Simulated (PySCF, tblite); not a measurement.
# NClO: changes of charge

What do calculations give for the changes of charge of NClO (`O=NCl`)?

Computed with tblite 0.8.0 and PySCF 2.14.0 and routines of our own; the level stands in each step. Atoms count from 0.

### 1 The system as given

3 atoms, charge 0, multiplicity 1; geometry from: start built from the parent or by distance geometry.

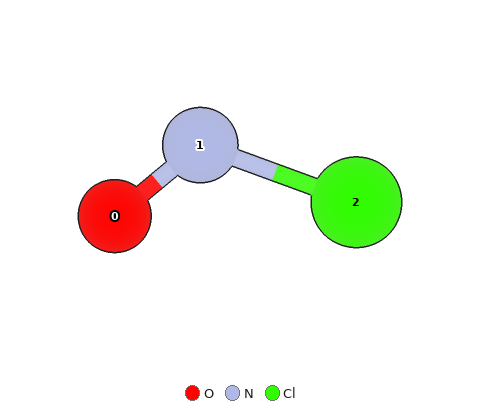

The starting geometry (oxygen red, nitrogen light blue, chlorine green).

### 2 Geometry optimisation with GFN2-xTB

What the job is given:

```
{"job": {"kind": "relax", "xc": "GFN2-xTB", "basis": "xTB"}, "charge": 0, "multiplicity": 1}
O     -1.144400    -0.285700    -0.005300
N     -0.234600     0.451000    -0.023000
Cl     1.402000    -0.170400     0.003200
```

Launch:

```bash
$ OMP_NUM_THREADS=1 python redox_run.py task.json out
```

The driver reads the jobs from task.json and runs them one after another.

What it wrote:

```text
step      E/eV     max force
  0    -310.77888    1.031
  1    -310.79846    0.656
  2    -310.81245    0.141
  3    -310.81253    0.164
  4    -310.81271    0.044
  5    -310.81279    0.024
  6    -310.81281    0.011
  7    -310.81281    0.001
```

The steps of the relaxation:

| step | energy from step 0 (eV) | largest force (eV/Å) |
| --- | --- | --- |
| 0 | 0.0000 | 1.0306 |
| 1 | -0.0196 | 0.6556 |
| 2 | -0.0336 | 0.1409 |
| 3 | -0.0336 | 0.1643 |
| 4 | -0.0338 | 0.0442 |
| 5 | -0.0339 | 0.0238 |
| 6 | -0.0339 | 0.0114 |
| 7 | -0.0339 | 0.0014 |

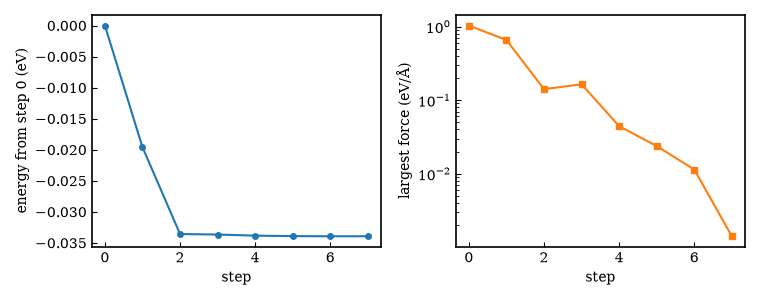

Energy and largest force along the relaxation.

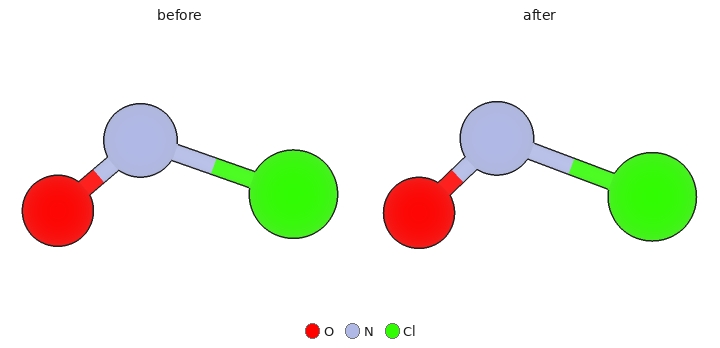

The geometry before (left) and after (right).

Distances of close pairs at the start and the end, largest changes first:

| bond | before (Å) | after (Å) | change (Å) |
| --- | --- | --- | --- |
| N1–Cl2 | 1.751 | 1.793 | +0.042 |
| O0–N1 | 1.171 | 1.163 | -0.008 |

The final coordinates are the input of the step that follows.

### 3 Harmonic vibrations with GFN2-xTB

What the job is given:

```
{"job": {"kind": "ir", "xc": "GFN2-xTB", "basis": "xTB"}, "charge": 0, "multiplicity": 1}
O     -1.119576    -0.299424    -0.004755
N     -0.259392     0.483450    -0.024100
Cl     1.401930    -0.189102     0.003749
```

What it wrote:

```text
mode    cm-1     km/mol
  1     440.7     27.33
  2     650.8    102.72
  3    1711.4    640.41
ZPE 16.766  H(298)-E 27.752  G(298)-E -49.181 kJ/mol  S 258.03 J/(mol K)
```

The strongest bands and the atoms that carry them (share of the mass-weighted mode):

| cm⁻¹ | km/mol | atoms |
| --- | --- | --- |
| 441 | 27.3 | Cl2 44 %, O0 38 %, N1 18 % |
| 651 | 102.7 | N1 74 %, O0 18 % |
| 1711 | 640.4 | N1 52 %, O0 48 % |

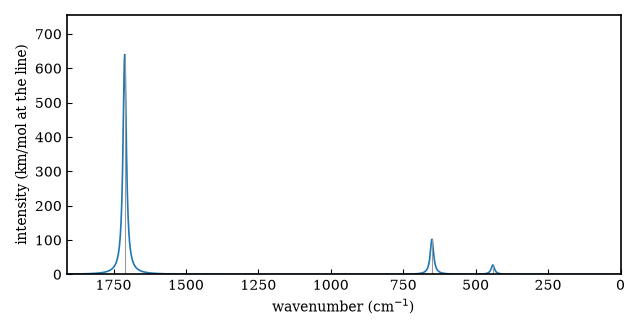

The infrared spectrum from these modes, unscaled. Lines are broadened to a width of 14 cm⁻¹ (Lorentzian).

### 4 Geometry optimisation at PBE0-D3(BJ)/ma-def2-SVP

What the job is given:

```
{"job": {"xc": "PBE0", "basis": "ma-def2-SVP", "d3": "d3bj", "grid": 1, "kind": "geom"}, "charge": 0, "multiplicity": 1}
O     -1.119576    -0.299424    -0.004755
N     -0.259392     0.483450    -0.024100
Cl     1.401930    -0.189102     0.003749
```

What it wrote:

```text
step   0  E = -589.55678642  max force = 0.050835
step   1  E = -589.56196755  max force = 0.011710
step   2  E = -589.56247916  max force = 0.004958
step   3  E = -589.56256695  max force = 0.004172
step   4  E = -589.56259475  max force = 0.002173
step   5  E = -589.56259388  max force = 0.000150
optimisation converged
```

Wall time 3.9 s (1 thread of Arm Neoverse V1, shared host).

Along the way:

| step | energy from step 0 (eV) | largest force component (eV/Å) |
| --- | --- | --- |
| 0 | 0.0000 | 2.6140 |
| 1 | -0.1410 | 0.6022 |
| 2 | -0.1549 | 0.2550 |
| 3 | -0.1573 | 0.2145 |
| 4 | -0.1581 | 0.1117 |
| 5 | -0.1580 | 0.0077 |

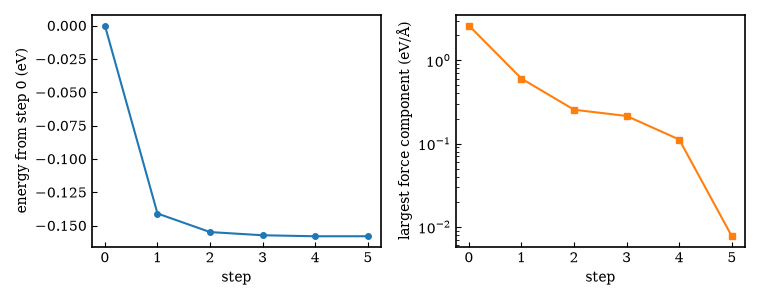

Energy and force, step by step.

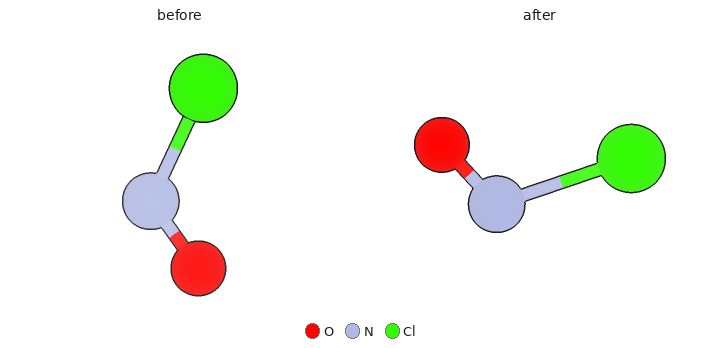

Before and after, at one scale.

Close pairs (by a distance rule), those that changed most:

| bond | before (Å) | after (Å) | change (Å) |
| --- | --- | --- | --- |
| N1–Cl2 | 1.793 | 1.982 | +0.189 |
| O0–N1 | 1.163 | 1.127 | -0.036 |

The end geometry stands in the next job.

| at the end point | value |
| --- | --- |
| point group (found at 0.08 Å tolerance) | Cs |
| rotational constants (GHz, main isotopes) | 89.461, 5.695, 5.354 |
| dipole moment (D) | 2.07 |

### 5 Harmonic vibrations (NClO): PBE0-D3(BJ)/ma-def2-SVP

What the job is given:

```
{"job": {"xc": "PBE0", "basis": "ma-def2-SVP", "d3": "d3bj", "grid": 2, "kind": "hessian"}, "charge": 0, "multiplicity": 1}
O      0.269949     1.077204     0.409203
N     -0.501658     0.296398     0.155107
Cl     0.256930    -1.376721    -0.588465
```

What it wrote:

```text
coarse grid: 3776 points
cycle   1  E = -589.3576563495  dE =  4.278e-01  |g| = 7.264e-01  |ddm| = 2.052e+00
cycle   2  E = -587.4591427144  dE =  1.899e+00  |g| = 2.578e+00  |ddm| = 2.708e+00
cycle   3  E = -589.3343148485  dE = -1.875e+00  |g| = 9.034e-01  |ddm| = 2.486e+00
cycle   4  E = -589.4916130349  dE = -1.573e-01  |g| = 1.684e-01  |ddm| = 7.910e-01
cycle   5  E = -589.4979472906  dE = -6.334e-03  |g| = 3.442e-02  |ddm| = 1.208e-01
cycle   6  E = -589.4983130843  dE = -3.658e-04  |g| = 8.723e-03  |ddm| = 3.482e-02
cycle   7  E = -589.4983415198  dE = -2.844e-05  |g| = 1.580e-03  |ddm| = 1.358e-02
cycle   8  E = -589.4983423398  dE = -8.200e-07  |g| = 3.555e-04  |ddm| = 2.453e-03
final grid: 33952 points
cycle   9  E = -589.5625774921  dE =  1.821e-05  |g| = 1.256e-02  |ddm| = 1.800e-02
cycle  10  E = -589.5624147281  dE =  1.628e-04  |g| = 3.185e-02  |ddm| = 2.857e-02
cycle  11  E = -589.5626056699  dE = -1.909e-04  |g| = 1.567e-03  |ddm| = 2.209e-02
cycle  12  E = -589.5626064322  dE = -7.623e-07  |g| = 1.683e-04  |ddm| = 1.877e-03
cycle  13  E = -589.5626064388  dE = -6.659e-09  |g| = 2.889e-05  |ddm| = 2.259e-04
cycle  14  E = -589.5626064391  dE = -2.680e-10  |g| = 1.017e-05  |ddm| = 4.640e-05
cycle  15  E = -589.5626064391  dE = -3.058e-11  |g| = 1.852e-06  |ddm| = 1.597e-05
converged SCF energy = -589.5626064391

mode    cm-1
  1     333.0
  2     618.1
  3    2024.5
ZPE 17.798  H(298)-E 29.109  G(298)-E -48.760 kJ/mol  S 261.17 J/(mol K)
```

Run time: 7.5 s. Hardware: 1 thread of Arm Neoverse V1, shared host; peak memory 0.66 GiB.

Zero-point energy 17.80 kJ/mol (xTB gave 16.77).

### 6 Single point (NClO): B3LYP-D3(BJ)/ma-def2-TZVP

Geometry: PBE0-D3(BJ)/ma-def2-SVP.

What the job is given:

```
{"job": {"kind": "sp", "xc": "B3LYP", "basis": "ma-def2-TZVP", "d3": "d3bj", "grid": 2}, "charge": 0, "multiplicity": 1}
O      0.269949     1.077204     0.409203
N     -0.501658     0.296398     0.155107
Cl     0.256930    -1.376721    -0.588465
```

What it wrote:

```text
coarse grid: 3776 points
cycle   1  E = -590.0363865315  dE =  4.450e-01  |g| = 7.773e-01  |ddm| = 1.548e+00
cycle   2  E = -587.9654361614  dE =  2.071e+00  |g| = 2.810e+00  |ddm| = 2.107e+00
cycle   3  E = -589.9558430596  dE = -1.990e+00  |g| = 1.088e+00  |ddm| = 1.980e+00
cycle   4  E = -590.1649234473  dE = -2.091e-01  |g| = 2.613e-01  |ddm| = 7.382e-01
cycle   5  E = -590.1812790662  dE = -1.636e-02  |g| = 5.049e-02  |ddm| = 1.574e-01
cycle   6  E = -590.1819406032  dE = -6.615e-04  |g| = 1.513e-02  |ddm| = 3.427e-02
cycle   7  E = -590.1820108682  dE = -7.027e-05  |g| = 2.424e-03  |ddm| = 1.540e-02
cycle   8  E = -590.1820123526  dE = -1.484e-06  |g| = 5.600e-04  |ddm| = 2.181e-03
final grid: 33952 points
cycle   9  E = -590.1793597000  dE = -2.876e-07  |g| = 5.414e-03  |ddm| = 7.797e-03
cycle  10  E = -590.1793352613  dE =  2.444e-05  |g| = 1.257e-02  |ddm| = 8.292e-03
cycle  11  E = -590.1793646677  dE = -2.941e-05  |g| = 5.974e-04  |ddm| = 6.042e-03
cycle  12  E = -590.1793646826  dE = -1.485e-08  |g| = 3.971e-04  |ddm| = 5.333e-04
cycle  13  E = -590.1793647257  dE = -4.315e-08  |g| = 5.682e-05  |ddm| = 3.563e-04
cycle  14  E = -590.1793647265  dE = -7.616e-10  |g| = 1.110e-05  |ddm| = 4.500e-05
converged SCF energy = -590.1793647265
```

Wall time 1.2 s (1 thread of Arm Neoverse V1, shared host).

### 7 Single point (NClO+ (doublet)): B3LYP-D3(BJ)/ma-def2-TZVP

Geometry: PBE0-D3(BJ)/ma-def2-SVP, that of another charge or spin state.

What the job is given:

```
{"job": {"kind": "sp", "xc": "B3LYP", "basis": "ma-def2-TZVP", "d3": "d3bj", "grid": 2}, "charge": 1, "multiplicity": 2}
O      0.269949     1.077204     0.409203
N     -0.501658     0.296398     0.155107
Cl     0.256930    -1.376721    -0.588465
```

What it wrote:

```text
final grid: 33952 points
cycle   1  E = -589.7621870436  dE = -3.561e-10  |g| = 2.168e-05  |ddm| = 3.839e-05
converged SCF energy = -589.7621870436
```

Run time: 12 s. Hardware: 1 thread of Arm Neoverse V1, shared host.

### 8 Geometry optimisation with GFN2-xTB

This step treats NClO+ (doublet), labelled `O=[N+]Cl` (the label fixes atoms and charge, not where charge and spin sit).

What the job is given:

```
{"job": {"kind": "relax", "xc": "GFN2-xTB", "basis": "xTB"}, "charge": 1, "multiplicity": 2}
O      0.286200     1.071100     0.403900
N     -0.512400     0.305100     0.132100
Cl     0.274400    -1.384300    -0.585300
```

What it wrote:

```text
step      E/eV     max force
  0    -294.62100    5.061
  1    -294.52844   11.271
  2    -295.04896    2.783
  3    -295.35693    2.352
  4    -295.29261    6.650
  5    -295.52691    1.499
  6    -295.56050    1.040
  7    -295.57560    0.361
  8    -295.57649    0.151
  9    -295.57695    0.069
 10    -295.57710    0.045
 11    -295.57713    0.012
 12    -295.57713    0.001
```

Relaxation path: (the energy doesn't fall at every step)

| step | energy from step 0 (eV) | largest force (eV/Å) |
| --- | --- | --- |
| 0 | 0.0000 | 5.0607 |
| 1 | 0.0926 | 11.2708 |
| 2 | -0.4280 | 2.7833 |
| 3 | -0.7359 | 2.3519 |
| 4 | -0.6716 | 6.6496 |
| 5 | -0.9059 | 1.4986 |
| 6 | -0.9395 | 1.0404 |
| 7 | -0.9546 | 0.3611 |
| 8 | -0.9555 | 0.1513 |
| 9 | -0.9560 | 0.0687 |
| 10 | -0.9561 | 0.0451 |
| 11 | -0.9561 | 0.0121 |
| 12 | -0.9561 | 0.0014 |

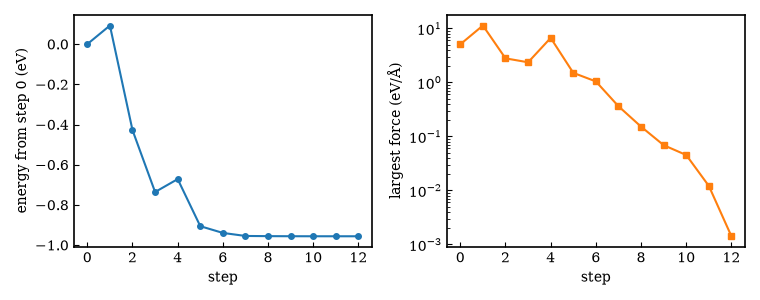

Energy and force, step by step.

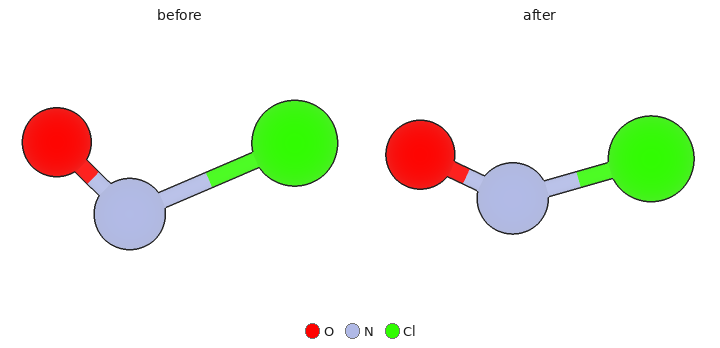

Before and after, at one scale.

Distances of close pairs at the start and the end, largest changes first:

| bond | before (Å) | after (Å) | change (Å) |
| --- | --- | --- | --- |
| N1–Cl2 | 1.997 | 1.601 | -0.396 |
| O0–N1 | 1.139 | 1.137 | -0.002 |

The end geometry stands in the next job.

### 9 Vibrational analysis with GFN2-xTB

What the job is given:

```
{"job": {"kind": "ir", "xc": "GFN2-xTB", "basis": "xTB"}, "charge": 1, "multiplicity": 2}
O      0.194002     1.111786     0.424592
N     -0.292365     0.150609     0.059659
Cl     0.146546    -1.270590    -0.533512
```

What it wrote:

```text
mode    cm-1     km/mol
  1     489.0      7.11
  2     646.5     26.27
  3    1868.9    311.09
ZPE 17.970  H(298)-E 28.856  G(298)-E -48.469 kJ/mol  S 259.35 J/(mol K)
```

Which atoms move in the most intense modes:

| cm⁻¹ | km/mol | atoms |
| --- | --- | --- |
| 489 | 7.1 | N1 45 %, O0 41 %, Cl2 15 % |
| 646 | 26.3 | N1 51 %, Cl2 37 %, O0 12 % |
| 1869 | 311.1 | N1 53 %, O0 47 % |

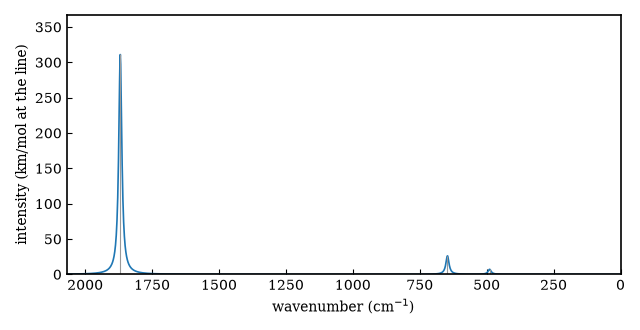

The infrared spectrum from these modes, unscaled. Lines are broadened to a width of 14 cm⁻¹ (Lorentzian).

### 10 Optimising the geometry at PBE0-D3(BJ)/ma-def2-SVP

This step treats NClO+ (doublet), labelled `O=[N+]Cl` (the label fixes atoms and charge, not where charge and spin sit).

What the job is given:

```
{"job": {"xc": "PBE0", "basis": "ma-def2-SVP", "d3": "d3bj", "grid": 1, "kind": "geom"}, "charge": 1, "multiplicity": 2}
O      0.194002     1.111786     0.424592
N     -0.292365     0.150609     0.059659
Cl     0.146546    -1.270590    -0.533512
```

What it wrote:

```text
step   0  E = -589.14989223  max force = 0.037801
step   1  E = -589.15150617  max force = 0.011883
step   2  E = -589.15258692  max force = 0.006058
step   3  E = -589.15262479  max force = 0.001221
step   4  E = -589.15262587  max force = 0.000354
step   5  E = -589.15262570  max force = 0.000019
optimisation converged
```

Run time: 6.2 s. Hardware: 1 thread of Arm Neoverse V1, shared host.

Relaxation path:

| step | energy from step 0 (eV) | largest force component (eV/Å) |
| --- | --- | --- |
| 0 | 0.0000 | 1.9438 |
| 1 | -0.0439 | 0.6110 |
| 2 | -0.0733 | 0.3115 |
| 3 | -0.0744 | 0.0628 |
| 4 | -0.0744 | 0.0182 |
| 5 | -0.0744 | 0.0010 |

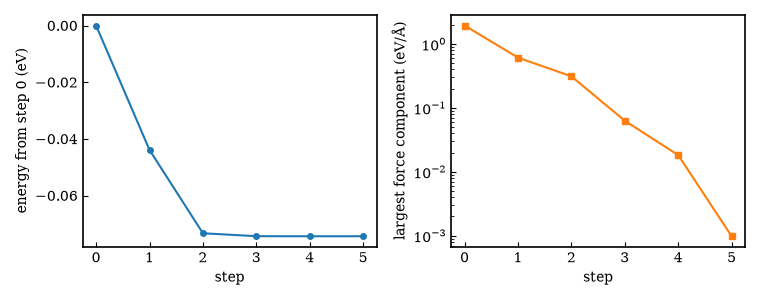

Energy and force, step by step.

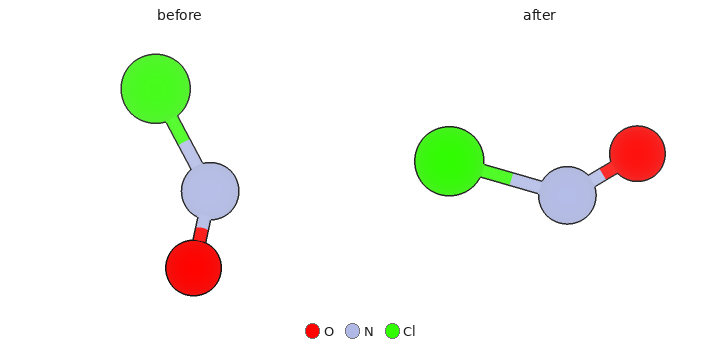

Before and after, at one scale.

Distances of close pairs at the start and the end, largest changes first:

| bond | before (Å) | after (Å) | change (Å) |
| --- | --- | --- | --- |
| N1–Cl2 | 1.601 | 1.688 | +0.087 |
| O0–N1 | 1.137 | 1.120 | -0.017 |

The next job starts from the end point, and lists it.

| at the end point | value |
| --- | --- |
| point group (found at 0.08 Å tolerance) | Cs |
| rotational constants (GHz, main isotopes) | 177.7, 6.271, 6.057 |
| ⟨S²⟩ | 0.761 |

### 11 Harmonic vibrations (NClO+ (doublet), O=[N+]Cl): PBE0-D3(BJ)/ma-def2-SVP

What the job is given:

```
{"job": {"xc": "PBE0", "basis": "ma-def2-SVP", "d3": "d3bj", "grid": 2, "kind": "hessian"}, "charge": 1, "multiplicity": 2}
O     -1.111674    -0.121825     0.385324
N     -0.144862     0.359320     0.088696
Cl     1.306419    -0.246319    -0.525823
```

What it wrote:

```text
coarse grid: 3776 points
cycle   1  E = -588.9128004516  dE =  1.119e+00  |g| = 6.031e-01  |ddm| = 1.624e+00
cycle   2  E = -588.4743877618  dE =  4.384e-01  |g| = 1.245e+00  |ddm| = 1.373e+00
cycle   3  E = -589.0839773983  dE = -6.096e-01  |g| = 1.011e-01  |ddm| = 8.681e-01
cycle   4  E = -589.0850632456  dE = -1.086e-03  |g| = 8.392e-02  |ddm| = 1.391e-01
cycle   5  E = -589.0873838454  dE = -2.321e-03  |g| = 3.814e-02  |ddm| = 1.105e-01
cycle   6  E = -589.0882264849  dE = -8.426e-04  |g| = 2.626e-03  |ddm| = 4.250e-02
cycle   7  E = -589.0882370251  dE = -1.054e-05  |g| = 1.158e-03  |ddm| = 8.267e-03
cycle   8  E = -589.0882388125  dE = -1.787e-06  |g| = 3.153e-04  |ddm| = 3.472e-03
final grid: 33952 points
cycle   9  E = -589.1526056162  dE =  1.532e-05  |g| = 8.250e-03  |ddm| = 1.237e-02
cycle  10  E = -589.1524499636  dE =  1.557e-04  |g| = 2.199e-02  |ddm| = 1.908e-02
cycle  11  E = -589.1526306116  dE = -1.806e-04  |g| = 5.298e-04  |ddm| = 1.448e-02
cycle  12  E = -589.1526307688  dE = -1.573e-07  |g| = 1.846e-04  |ddm| = 7.232e-04
cycle  13  E = -589.1526308067  dE = -3.783e-08  |g| = 7.859e-05  |ddm| = 3.305e-04
cycle  14  E = -589.1526308232  dE = -1.651e-08  |g| = 3.401e-05  |ddm| = 3.069e-04
cycle  15  E = -589.1526308266  dE = -3.377e-09  |g| = 1.268e-05  |ddm| = 1.493e-04
cycle  16  E = -589.1526308271  dE = -5.329e-10  |g| = 4.103e-06  |ddm| = 6.040e-05
cycle  17  E = -589.1526308271  dE = -4.354e-11  |g| = 1.695e-06  |ddm| = 1.726e-05
converged SCF energy = -589.1526308271

mode    cm-1
  1     430.7
  2     584.4
  3    2031.5
ZPE 18.223  H(298)-E 29.320  G(298)-E -48.728 kJ/mol  S 261.77 J/(mol K)
```

Wall time 14 s (1 thread of Arm Neoverse V1, shared host); peak memory 0.69 GiB.

Zero-point energy 18.22 kJ/mol (xTB gave 17.97).

### 12 Single point (NClO): B3LYP-D3(BJ)/ma-def2-TZVP

Geometry: PBE0-D3(BJ)/ma-def2-SVP, that of another charge or spin state.

What the job is given:

```
{"job": {"kind": "sp", "xc": "B3LYP", "basis": "ma-def2-TZVP", "d3": "d3bj", "grid": 2}, "charge": 0, "multiplicity": 1}
O     -1.111674    -0.121825     0.385324
N     -0.144862     0.359320     0.088696
Cl     1.306419    -0.246319    -0.525823
```

What it wrote:

```text
coarse grid: 3776 points
cycle   1  E = -590.0624188785  dE =  6.507e-01  |g| = 6.820e-01  |ddm| = 1.813e+00
cycle   2  E = -589.7416190330  dE =  3.208e-01  |g| = 1.551e+00  |ddm| = 9.483e-01
cycle   3  E = -590.1368217871  dE = -3.952e-01  |g| = 1.858e-01  |ddm| = 7.064e-01
cycle   4  E = -590.1413851289  dE = -4.563e-03  |g| = 1.345e-01  |ddm| = 2.906e-01
cycle   5  E = -590.1456726516  dE = -4.288e-03  |g| = 1.129e-02  |ddm| = 1.359e-01
cycle   6  E = -590.1456996171  dE = -2.697e-05  |g| = 3.106e-03  |ddm| = 1.347e-02
cycle   7  E = -590.1457018604  dE = -2.243e-06  |g| = 2.929e-04  |ddm| = 3.214e-03
final grid: 33952 points
cycle   8  E = -590.1430287951  dE = -2.843e-06  |g| = 4.218e-03  |ddm| = 1.111e-02
cycle   9  E = -590.1430198147  dE =  8.980e-06  |g| = 8.216e-03  |ddm| = 6.013e-03
cycle  10  E = -590.1430313547  dE = -1.154e-05  |g| = 9.375e-04  |ddm| = 4.163e-03
cycle  11  E = -590.1430314568  dE = -1.021e-07  |g| = 4.531e-04  |ddm| = 8.942e-04
cycle  12  E = -590.1430315094  dE = -5.268e-08  |g| = 5.850e-05  |ddm| = 4.811e-04
cycle  13  E = -590.1430315102  dE = -7.526e-10  |g| = 9.321e-06  |ddm| = 5.632e-05
converged SCF energy = -590.1430315102
```

It took 1.1 s on 1 thread of Arm Neoverse V1, shared host.

(Continued in part 2 of 3.)
